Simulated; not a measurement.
**In2O (model cell, started as cuprite): a soft mode frozen in**

Which phase does In2O (model cell, started as cuprite) fall into along its unstable mode, and how much energy does it gain?

Calculated with an electronic-structure code; DFT PBEsol, scalar-relativistic, plane waves, PAW.

The structure was built from a prototype and need not be the compound's stable phase.

**1. Set-up**

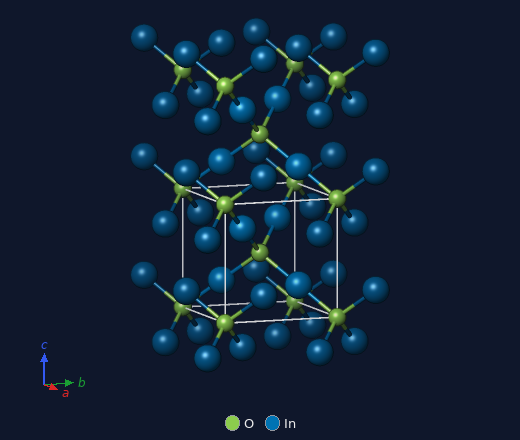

The starting structure, seen slightly off an axis (oxygen green, indium blue). 1×1×2 cells are drawn. Some periodic images of atoms are drawn too.

**2. Response at finite wavevector**

The cell comes from relaxations at this level that are not shown. Stability and thermal properties need the whole zone. Linear response on a 2×2×2 q mesh gives force constants as far as a supercell of that size would.

Contents of input.yaml:

```yaml
crystal:
  lattice:
    - [5.0239327562, 0.0, 0.0]
    - [0.0, 5.0239327562, 0.0]
    - [0.0, 0.0, 5.0239327562]
  atoms:
    - { symbol: O, position: [0.0, 0.0, 0.0] }
    - { symbol: O, position: [0.5, 0.5, 0.5] }
    - { symbol: In, position: [0.25, 0.25, 0.25] }
    - { symbol: In, position: [0.75, 0.75, 0.25] }
    - { symbol: In, position: [0.75, 0.25, 0.75] }
    - { symbol: In, position: [0.25, 0.75, 0.75] }
kpoints:
  mp_grid: { grid: [8, 8, 8] }
hamiltonian:
  xc: pbesol
scf:
  occupations: { method: methfessel_paxton, width: 0.2 }
output:
  eigenvalues: true
phonons:
  method: dfpt
  qmesh: [2, 2, 2]
  temperatures: { t_max: 1000, t_step: 50 }
  qpath:
    path:
      - [[0.0, 0.0, 0.0], [0.0, 0.5, 0.0], [0.5, 0.5, 0.0], [0.0, 0.0, 0.0], [0.5, 0.5, 0.5], [0.0, 0.5, 0.0]]
      - [[0.5, 0.5, 0.5], [0.5, 0.5, 0.0]]
    npoints: 10
```

Run with:

```console
$ dft run input.yaml --threads 8 --pin off --max-ram 14336MiB --backend cpu --events-out ev --progress --plain --runs-dir out
```

Numbers of over 12 decimals in the logs are rounded to 6 here.

What it wrote:

```text
Warning: phonons: the dynamical matrix that this run interpolates holds no multipole term above the dipole-dipole one, and a site of this crystal is no centre of inversion, so its interpolated transverse optical and acoustic branches and sound speeds can stay off near Gamma, and the density of states and the thermodynamics with them. What a run solves at a wave vector of phonons.qpoints, Gamma apart, where the deck admits one, is free of this, and under fd what a larger phonons.supercell samples
Engine: dft, x86_64-unknown-linux-gnu
Pseudopotentials: kind: paw
Pseudopotential: O, paw, valence charge 6, recommended cutoff 420 eV (normal), O.paw
Pseudopotential: In, paw, valence charge 13, recommended cutoff 420 eV (normal), In.paw
Functional definition: PBEsol
  exchange = pbesol_x
  correlation = pbesol_c
Crystal: 6 atoms, lattice volume = 126.804 Å³
Basis set: ecut = 420 eV, 2517 PW (Γ), exchange–correlation on 72×72×72 points (8 copies of the dense FFT grid, shifted against one another)
Bands: 39, of which v1, the nominal top of the filled ones, is band 32 counted from 1 (31 counted from 0)
Symmetry: 48 space group operations
k-points: 35 of 512
Non-local potential: O, projectors of the file, l = 0: 2, l = 1: 2, l = 2: 1
Non-local potential: In, projectors of the file, l = 0: 2, l = 1: 2, l = 2: 2, l = 3: 2
PAW form: soft (Blöchl's): semilocal exchange-correlation on the pseudo side does not see the compensation charge
PAW frozen core: O, regenerated for the run's functional, and the local potential with it (the file was generated under x = pbe(κ = 0.804, μ = 0.219515), c = pbe(β = 0.066725))
PAW frozen core: In, regenerated for the run's functional, and the local potential with it (the file was generated under x = pbe(κ = 0.804, μ = 0.219515), c = pbe(β = 0.066725))
PAW one-centre angular grid: O, 110 points (default); XC on 64 Gauss nodes
PAW one-centre angular grid: In, 590 points (default); XC on 64 Gauss nodes
Initial density: superposition of atomic densities (neutral atoms: chi_scale 0, normalization atom), corrected by the library's trained network
Initial wavefunctions: pseudopotential atomic-orbital guess
Functional: x = pbesol(κ = 0.804, μ = 0.123457), c = pbesol(β = 0.046)
SCF iter   1: F=—  HF=-23220.107093 eV  |F-HF|=—  |Δ(HF+E_count)|=         —  Δρ=1.05e-2  dr2=1.05e-1  ethr=1.77e-3  ⟨swp⟩=7.0  Hψ=5558  notcnv=0
preconditioner: auto → Kerker (q_TF=auto, 2.434 Å⁻¹)  [metal: Δε(μ)=0.031 eV  Ē_g=14.279 eV  σ=0.200 eV  W_gap=0.13  n_scr=26 (ndim 8)  ℏωp=26.4 eV  f_vac=0.000  D(μ)=2.59/eV (n_scr^D=18)]
SCF iter   2: F=—  HF=-23220.084540 eV  |F-HF|=—  |Δ(HF+E_count)|=   2.26e-2  S|Δr|=    0.00e0  Δρ=4.43e-3  dr2=1.99e-2  ethr=1.64e-4  ⟨swp⟩=2.0  Hψ=2751  notcnv=0
SCF iter   3: F=—  HF=-23220.081403 eV  |F-HF|=—  |Δ(HF+E_count)|=   3.14e-3  S|Δr|=    0.00e0  Δρ=1.16e-3  dr2=1.60e-3  ethr=3.11e-5  ⟨swp⟩=3.0  Hψ=2514  notcnv=0
SCF iter   4: F=—  HF=-23220.081311 eV  |F-HF|=—  |Δ(HF+E_count)|=   9.22e-5  S|Δr|=    0.00e0  Δρ=1.69e-4  dr2=3.99e-5  ethr=2.49e-6  ⟨swp⟩=1.2  Hψ=1497  notcnv=0
SCF iter   5: F=—  HF=-23220.081315 eV  |F-HF|=—  |Δ(HF+E_count)|=   4.47e-6  S|Δr|=    0.00e0  Δρ=3.74e-5  dr2=1.62e-6  ethr=6.24e-8  ⟨swp⟩=2.1  Hψ=2446  notcnv=0
SCF iter   6: F=—  HF=-23220.081315 eV  |F-HF|=—  |Δ(HF+E_count)|=   1.66e-7  S|Δr|=    0.00e0  Δρ=9.71e-6  dr2=1.73e-7  ethr=2.53e-9  ⟨swp⟩=2.5  Hψ=2437  notcnv=0
SCF iter   7: F=—  HF=-23220.081315 eV  |F-HF|=—  |Δ(HF+E_count)|=   3.94e-8  S|Δr|=    0.00e0  Δρ=2.79e-6  dr2=1.17e-8  ethr=2.70e-10  ⟨swp⟩=2.5  Hψ=2160  notcnv=0
SCF iter   8: F=—  HF=-23220.081315 eV  |F-HF|=—  |Δ(HF+E_count)|=  8.73e-10  S|Δr|=    0.00e0  Δρ=7.53e-7  dr2=9.22e-10  ethr=1.83e-11  ⟨swp⟩=2.3  Hψ=2345  notcnv=0
SCF iter   9: F=—  HF=-23220.081315 eV  |F-HF|=—  |Δ(HF+E_count)|=  1.42e-10  S|Δr|=    0.00e0  Δρ=1.36e-7  dr2=3.12e-11  ethr=1.44e-12  ⟨swp⟩=2.1  Hψ=2338  notcnv=0
SCF iter  10: F=-23220.081315 eV  HF=-23220.081315 eV  |F-HF|=3.64e-12  |Δ(HF+E_count)|=  3.64e-12  S|Δr|=    0.00e0  Δρ=3.52e-8  dr2=2.80e-12  ethr=1.00e-12  ⟨swp⟩=9.7  Hψ=6128  notcnv=0
SCF 1 converged in 10 iterations: F = -23220.081315 eV  dr2 = 2.80e-12
  greatest PAW one-centre occupation: 0.986 electrons in one spin orbital (limit 2), on the In atom at site 2 (counted from 0), in its partial waves of l = 2
Initial density: read from a saved state, or passed on in memory by an earlier SCF of this step, an earlier step, the calling program or the single point that the run made first
iter 1 solved again at ethr=1.68e-8 eV; its pass at ethr=3.10e-3 eV (dr2=1.07e-5 eV) is discarded
SCF iter   1: F=—  HF=-23220.081312 eV  |F-HF|=—  |Δ(HF+E_count)|=         —  Δρ=2.28e-7  dr2=3.72e-11  ethr=1.68e-8  ⟨swp⟩=3.5  Hψ=9546  notcnv=0
eigensolver tolerance schedule: the retry pair's looser diagonalisation over-reported the residual by 288201.45 of it (diagonalisation noise at an unbounded share of the residual, at the tolerance the schedule requests for it); recorded, not acted on — ethr = c·dr2/N_el stays at c = 1.0e-1
preconditioner: auto → Kerker (q_TF=auto, 2.434 Å⁻¹)  [metal: Δε(μ)=0.078 eV  Ē_g=14.386 eV  σ=0.200 eV  W_gap=0.32  n_scr=26 (ndim 8)  ℏωp=26.4 eV  f_vac=0.000  D(μ)=2.52/eV (n_scr^D=18)]
SCF iter   2: F=—  HF=-23220.081315 eV  |F-HF|=—  |Δ(HF+E_count)|=   3.46e-6  S|Δr|=    0.00e0  Δρ=1.49e-7  dr2=2.04e-11  ethr=1.00e-12  ⟨swp⟩=3.1  Hψ=3440  notcnv=0
SCF iter   3: F=-23220.081315 eV  HF=-23220.081315 eV  |F-HF|=1.09e-11  |Δ(HF+E_count)|=    0.00e0  S|Δr|=    0.00e0  Δρ=9.40e-8  dr2=8.66e-12  ethr=1.00e-12  ⟨swp⟩=4.1  Hψ=3981  notcnv=0
SCF 2 converged in 3 iterations: F = -23220.081315 eV  dr2 = 8.66e-12
phonons: the bands overlap, so this run is a metal and interpolates without the dipole-dipole term. If the crystal is really an insulator or semiconductor, its LO-TO splitting is missing
NSCF: frozen V_eff on 35 k-points
NSCF: frozen V_eff on 150 k-points
DFPT response loops at q = (0, 0, 0) (fractional): preconditioner auto → Kerker (q_TF=auto, 2.434 Å⁻¹) (partly filled bands, converged f_vac=0.000); β = 1.00, the filter's whole step (`scf.mixing.beta` (0.50) is not read by the response loops under this deck's `scf.mixing.preconditioner`; to damp them name `kerker` or `kerker_dos`, under which they read `scf.mixing.beta`, and type it under 1.00, their step now; both keys bind the ground state too); Broyden in place of MSR1
NSCF: frozen V_eff on 520 k-points
DFPT response loops at q = (0, 0, -0.5) (fractional): mixed as the last ones told, above
NSCF: frozen V_eff on 520 k-points
DFPT response loops at q = (0, -0.5, -0.5) (fractional): mixed as the last ones told, above
NSCF: frozen V_eff on 300 k-points
DFPT response loops at q = (-0.5, -0.5, -0.5) (fractional): mixed as the last ones told, above
SCF converged after 10 iterations
Stability not checked: this state was not tested for a lower state beside it, because cold or Methfessel-Paxton smearing, or corrected tetrahedra, fill the levels in a way that the test cannot read (fill_not_monotonic; see scf.lower_state_search)
Free energy (F): -23220.081315 eV
Harris-Foulkes:  -23220.081315 eV  (|F-HF|=3.64e-12)
Internal energy: -23220.089060 eV  (E = F + TS)
E sigma→0 (E₀):  -23220.083252 eV
Entropy (-TS):   0.007744 eV (1.291 meV/atom)
Fermi energy:    8.846321 eV
--- Per-component energies (eV) ---
  E_band       = -163.598250
  E_kinetic    = 1318.491186
  E_local      = -5409.655601  (includes V_loc(G=0)·N_el)
  E_nonlocal   = 1574.548197
  E_hartree    = 2109.865780
  E_xc         = -995.265216
  E_vxc        = -580.900799  (∫ρ·V_xc dr)
  E_paw        = -16643.297020  (= ΣΔE_a)
  E_vpaw       = -1285.817587  (= ΣTr[D̂ρ^β])
  E_aug_tail   = 0.004834  (compensation charges beyond the density's cutoff)
  E_ewald      = -5175.795405
  E_core_change = 1.014186  (= ΣΔE_core)
  E_smearing   = 0.007744  (= −TS)
  E_closure    = -0.000000  (closes the sum)
  Σ components = -23220.081315   (vs F -23220.081315, Δ=0.00e0)
--- Band table (eV; the first three rows and the last of 35) ---
  k-point 0: bands = [... 28 lower, 3.9810, 7.0398, 7.0398, 10.2000, 10.2000, 10.2000, 12.3530, 12.3530, ... 3 higher]
  k-point 1: bands = [... 28 lower, 4.2981, 7.1549, 7.2714, 10.0001, 10.1113, 10.1113, 11.7973, 12.2075, ... 3 higher]
  k-point 2: bands = [... 28 lower, 4.9540, 7.4958, 7.5365, 9.9080, 9.9080, 9.9297, 10.7599, 11.9247, ... 3 higher]
  k-point 34: bands = [... 28 lower, 8.0979, 8.1364, 8.1364, 8.1364, 8.5423, 8.5423, 8.5423, 10.9316, ... 3 higher]
--- Phonons (Γ-DFPT): 2 representative perturbations + reference (Σ response iterations 7) ---
  ASR residual: 1.409e-5 → 0.000e0 eV/Å²; symmetrization residual: 3.128e-6 eV/Å²
  ASR residual per site (eV/Å²): 1.41e-5 1.41e-5 4.28e-6 4.28e-6 4.28e-6 4.28e-6
  Γ frequencies (cm⁻¹): -86.65 -86.65 -86.65 -80.65 -80.65 -80.65 -79.78 -79.78 0.00 0.00 0.00 179.08 179.08 179.08 215.06 314.06 314.06 314.06
--- Phonons (arbitrary-q DFPT): 4 irreducible q on the 2×2×2 mesh ---
  q = [0.0000, 0.0000, 0.0000] (star 1, of the zone-centre solve; hermiticity 1.27e-6, symmetrization 1.03e-12): -86.65 -86.65 -86.65 -80.65 -80.65 -80.65 -79.78 -79.78 -0.00 -0.00 0.00 179.08 179.08 179.08 215.06 314.06 314.06 314.06
  q = [0.0000, 0.0000, -0.5000] (star 3, 4 solved perturbations in 610 linear systems a pass and spin channel, the states on 260 of 512 k-point pairs; hermiticity 1.16e-6, symmetrization 2.01e-12): -208.70 -208.70 -91.73 -91.73 -80.63 -80.63 -60.82 -60.82 -40.59 -40.59 -32.16 -32.16 117.75 117.75 243.43 243.43 330.01 330.01
  q = [0.0000, -0.5000, -0.5000] (star 3, 4 solved perturbations in 610 linear systems a pass and spin channel, the states on 260 of 512 k-point pairs; hermiticity 1.50e-6, symmetrization 8.38e-13): -152.35 -152.35 -135.16 -135.16 -78.60 -78.60 -67.33 -67.33 41.00 41.00 53.74 53.74 54.80 54.80 218.48 218.48 346.01 346.01
  q = [-0.5000, -0.5000, -0.5000] (star 1, 2 solved perturbations in 225 linear systems a pass and spin channel, the states on 150 of 512 k-point pairs; hermiticity 9.41e-7, symmetrization 3.57e-12): -92.96 -92.96 -92.96 -82.87 -82.87 -82.87 -42.99 -42.99 61.33 61.33 61.33 175.89 175.89 175.89 222.17 347.50 347.50 347.50
  sum rule: each row above includes the acoustic sum rule's correction from the zone centre's row sums; it moved no ω² by more than (0.49 cm⁻¹)²
  mesh force constants: q→R imaginary residual 2.68e-17; ASR residual 1.409e-5 → 0.000e0 eV/Å²; symmetrization residual 7.994e-15 eV/Å²
  interpolated dispersion: 62 rows × 18 modes
  density of states and harmonic sums: on the 12×12×12 q-mesh, interpolated from the force constants of a 2×2×2 supercell (no non-analytic term)
  largest difference from the sums on the solved wave vectors: F 1.57e-1 eV, S 1.86e-4 and C_V 4.14e-5 eV/K
  zero-point energy: 0.091846 eV/cell   skipped modes (ω ≤ 0): 800, of them read as no rigid motion or as one in doubt: 797 (9.542e0 modes/cell left out, lowest -208.70 cm⁻¹)   left out of the sums: 5.30e-1 of the cell's modes: C_V's classical limit lies that fraction below 3 k_B per atom; for a crystal, a wire or a layer, F and S can be off by more, and a phonons.interpolated_qmesh denser along its periods is the remedy for the sampling
```

Wall time 2.2 min (8 threads of Intel Xeon Platinum 8488C (Sapphire Rapids), shared host); peak memory 3.5 GiB.

Numbers from this step:

| Item | Value |
| --- | --- |
| volume per atom | 21.13 Å³ |
| gap on the k-mesh | 0 eV |
| sum-rule residual before enforcement | 1.41e-5 eV/Å² |
| lowest frequency on the path | -208.7 cm⁻¹ |
| point group | m-3m |
| highest frequency on the path or at a solved wavevector | 348.1 cm⁻¹ |
| highest optical mode at the zone centre (no LO-TO term) | 314.1 cm⁻¹ |
| lowest optical zone-centre mode | -86.65 cm⁻¹ |
| lowest mode on the q mesh (acoustic modes at Γ apart) | -208.7 cm⁻¹ |

Frequencies (cm⁻¹) solved at each irreducible wavevector; negative means imaginary. Frequencies by wavevector, by row:

| q in reciprocal lattice units | star | mode 1 | mode 2 | mode 3 | mode 4 | mode 16 | mode 17 | mode 18 |
| --- | --- | --- | --- | --- | --- | --- | --- | --- |
| 0 0 0 | 1 | -86.7 | -86.7 | -86.7 | -80.7 | 314.1 | 314.1 | 314.1 |
| 0 0 -0.5 | 3 | -208.7 | -208.7 | -91.7 | -91.7 | 243.4 | 330 | 330 |
| 0 -0.5 -0.5 | 3 | -152.3 | -152.3 | -135.2 | -135.2 | 218.5 | 346 | 346 |
| -0.5 -0.5 -0.5 | 1 | -93 | -93 | -93 | -82.9 | 347.5 | 347.5 | 347.5 |

Interpolated from a 2×2×2 q mesh. The phonon branches at the labelled points (cm⁻¹):

| point | branch 1 | branch 2 | branch 3 | branch 4 | branch 15 | branch 16 | branch 17 | branch 18 |
| --- | --- | --- | --- | --- | --- | --- | --- | --- |
| Γ | -87 | -87 | -87 | -81 | 215 | 314 | 314 | 314 |
| X | -209 | -209 | -92 | -92 | 243 | 243 | 330 | 330 |
| M | -152 | -152 | -135 | -135 | 218 | 218 | 346 | 346 |
| Γ | -87 | -87 | -87 | -81 | 215 | 314 | 314 | 314 |
| R | -93 | -93 | -93 | -83 | 222 | 348 | 348 | 348 |
| X | -209 | -209 | -92 | -92 | 243 | 243 | 330 | 330 |
| jump to R | -93 | -93 | -93 | -83 | 222 | 348 | 348 | 348 |
| M | -152 | -152 | -135 | -135 | 218 | 218 | 346 | 346 |

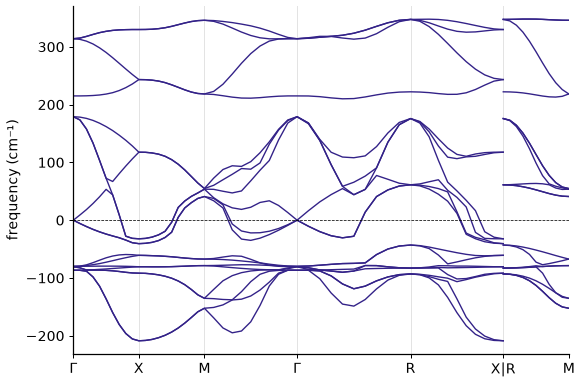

Phonon branches along the path.

Symmetry leaves 4 wavevectors to solve. The lowest mode among them, the acoustic zeros apart, lies at q = (0, 0, -0.5) and is imaginary, 208.7i cm⁻¹, so the energy falls along it.

**3. The mode frozen in, largest atomic shift 0 Å**

The mode followed lies at q = (0, 0, -0.5) with frequency 208.7i cm⁻¹ and is 2-fold degenerate, the softest among the wavevectors solved. At small amplitude the distorted cell has space group no. 95 by a symmetry search on the positions. The undistorted cell that holds it gives the zero of energy on the same k mesh.

System of this step: In2O (model cell, started as cuprite). Symmetry: Pn-3m, No. 224, cubic system. Conventional cell: a = 5.024 Å, b = 5.024 Å, c = 5.024 Å, α = 90.00°, β = 90.00°, γ = 90.00°. Nearest to O lie 4 In at 2.18 Å. Nearest to In lie 2 O at 2.18 Å. Farther neighbours and most contacts between anions are not listed.

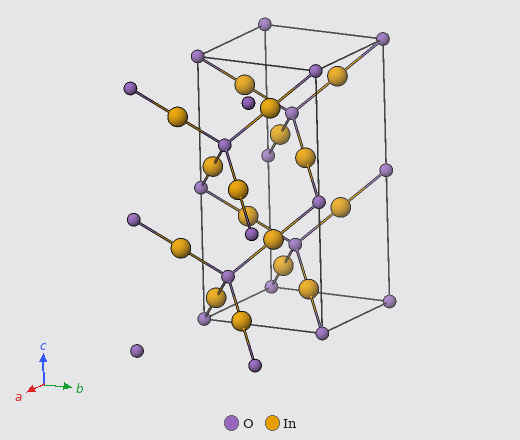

The cell of this step (oxygen purple, indium orange). Bonds to atoms that aren't drawn are left out. 2×1×1 cells are drawn. Some periodic images of atoms are drawn too.

Contents of input.yaml:

```yaml
crystal:
  lattice:
    - [5.0239327562, 0.0, 0.0]
    - [0.0, 5.0239327562, 0.0]
    - [0.0, 0.0, 10.0478655124]
  atoms:
    - { symbol: O, position: [0.0, 0.0, 0.0] }
    - { symbol: O, position: [0.0, 0.0, 0.5] }
    - { symbol: O, position: [0.5, 0.5, 0.25] }
    - { symbol: O, position: [0.5, 0.5, 0.75] }
    - { symbol: In, position: [0.25, 0.25, 0.125] }
    - { symbol: In, position: [0.25, 0.25, 0.625] }
    - { symbol: In, position: [0.75, 0.75, 0.125] }
    - { symbol: In, position: [0.75, 0.75, 0.625] }
    - { symbol: In, position: [0.75, 0.25, 0.375] }
    - { symbol: In, position: [0.75, 0.25, 0.875] }
    - { symbol: In, position: [0.25, 0.75, 0.375] }
    - { symbol: In, position: [0.25, 0.75, 0.875] }
kpoints:
  mp_grid: { grid: [8, 8, 4] }
hamiltonian:
  xc: pbesol
scf:
  occupations: { method: methfessel_paxton, width: 0.2 }
output:
  forces: true
  stress: true
  eigenvalues: true
```

What it wrote:

```text
[...]
Crystal: 12 atoms, lattice volume = 253.607 Å³
Basis set: ecut = 420 eV, 5013 PW (Γ), exchange–correlation on 72×72×144 points (8 copies of the dense FFT grid, shifted against one another)
Bands: 77, of which v1, the nominal top of the filled ones, is band 64 counted from 1 (63 counted from 0)
Symmetry: 32 space group operations
[...]
k-points: 45 of 256
[...]
k-point 0: bands = [... 60 lower, 7.0398, 8.8007, 8.8007, 9.6450, 9.6450, 10.2000, 10.2000, 10.2000, ... 9 higher]
  k-point 1: bands = [... 60 lower, 7.2714, 8.0507, 9.7192, 9.7193, 9.7193, 10.0001, 10.1114, 10.1114, ... 9 higher]
  k-point 2: bands = [... 60 lower, 7.5365, 7.5365, 9.9081, 9.9081, 9.9081, 9.9081, 9.9298, 9.9298, ... 9 higher]
  k-point 44: bands = [... 60 lower, 8.3943, 8.3943, 8.3943, 8.3943, 8.8213, 8.8213, 8.8213, 8.8213, ... 9 higher]
[key lines of the parts left out:]
SCF converged after 7 iterations
Free energy (F): -46440.162631 eV
Fermi energy:    8.846346 eV
P = ⅓ Tr σ = -0.0019 GPa (-0.019 kbar)
```

Wall time 4.1 s (8 threads); peak memory 1.6 GiB.

Numbers from this step:

| Quantity | Value |
| --- | --- |
| pressure | -0.001851 GPa |
| energy from the undistorted cell | 0 meV/atom |

The run ends at a pressure of 0.00 GPa.

**4. The mode frozen in, largest atomic shift 0.22 Å**

The atoms are moved along the unstable eigenvector, the largest shift by 0.22 Å, with the cell fixed.

Contents of input.yaml:

```yaml
crystal:
  lattice:
    - [5.0239327562, 0.0, 0.0]
    - [0.0, 5.0239327562, 0.0]
    - [0.0, 0.0, 10.0478655124]
  atoms:
    - { symbol: O, position: [-0.043790395, 0.0, 0.0] }
    - { symbol: O, position: [0.043790395, 0.0, 0.5] }
    - { symbol: O, position: [0.5, 0.543790395, 0.25] }
    - { symbol: O, position: [0.5, 0.456209605, 0.75] }
    - { symbol: In, position: [0.2516277097, 0.2483722903, 0.125] }
    - { symbol: In, position: [0.2483722903, 0.2516277097, 0.625] }
    - { symbol: In, position: [0.7516277097, 0.7483722903, 0.125] }
    - { symbol: In, position: [0.7483722903, 0.7516277097, 0.625] }
    - { symbol: In, position: [0.7483722903, 0.2483722903, 0.375] }
    - { symbol: In, position: [0.7516277097, 0.2516277097, 0.875] }
    - { symbol: In, position: [0.2483722903, 0.7483722903, 0.375] }
    - { symbol: In, position: [0.2516277097, 0.7516277097, 0.875] }
kpoints:
  mp_grid: { grid: [8, 8, 4] }
hamiltonian:
  xc: pbesol
scf:
  occupations: { method: methfessel_paxton, width: 0.2 }
output:
  forces: true
  stress: true
  eigenvalues: true
```

What it wrote:

```text
[...]
Crystal: 12 atoms, lattice volume = 253.607 Å³
Basis set: ecut = 420 eV, 5013 PW (Γ), exchange–correlation on 72×72×144 points (8 copies of the dense FFT grid, shifted against one another)
Bands: 77, of which v1, the nominal top of the filled ones, is band 64 counted from 1 (63 counted from 0)
Symmetry: 8 space group operations
[...]
k-point 0: bands = [... 60 lower, 7.0854, 8.7650, 8.7650, 9.1305, 9.6540, 10.2567, 10.2567, 10.8172, ... 9 higher]
  k-point 1: bands = [... 60 lower, 7.2664, 8.0284, 9.2115, 9.6257, 9.7263, 10.1263, 10.2345, 10.6053, ... 9 higher]
  k-point 2: bands = [... 60 lower, 7.4779, 7.4779, 9.5698, 9.5698, 9.9127, 9.9127, 10.3787, 10.3787, ... 9 higher]
  k-point 44: bands = [... 60 lower, 8.2847, 8.2847, 8.3912, 8.3912, 8.7810, 8.7810, 9.0575, 9.0575, ... 9 higher]
[key lines of the parts left out:]
SCF converged after 8 iterations
Free energy (F): -46440.290193 eV
Fermi energy:    8.885718 eV
P = ⅓ Tr σ = 1.2948 GPa (12.948 kbar)
```

It took 6.1 s on 8 threads; peak memory 1.4 GiB; 47 s of CPU time.

Numbers from this step:

```
pressure                         : 1.295 GPa
energy from the undistorted cell : -10.35 meV/atom
```

The energy, extrapolated to zero smearing, is -10.35 meV/atom against the undistorted cell.

The run ends at a pressure of 1.29 GPa, with forces up to 0.37 eV/Å.

[end of part 1 of 2]

[Logs are printed without paths, hosts, clocks, repeated set-up lines and the standing remarks that a program may print on its own settings, such as how far it seeks lower states.]

[Hosts, paths, dates, database ids (printed as entryN), source tags and the programs' standing remarks are cut or masked in the printed files.]
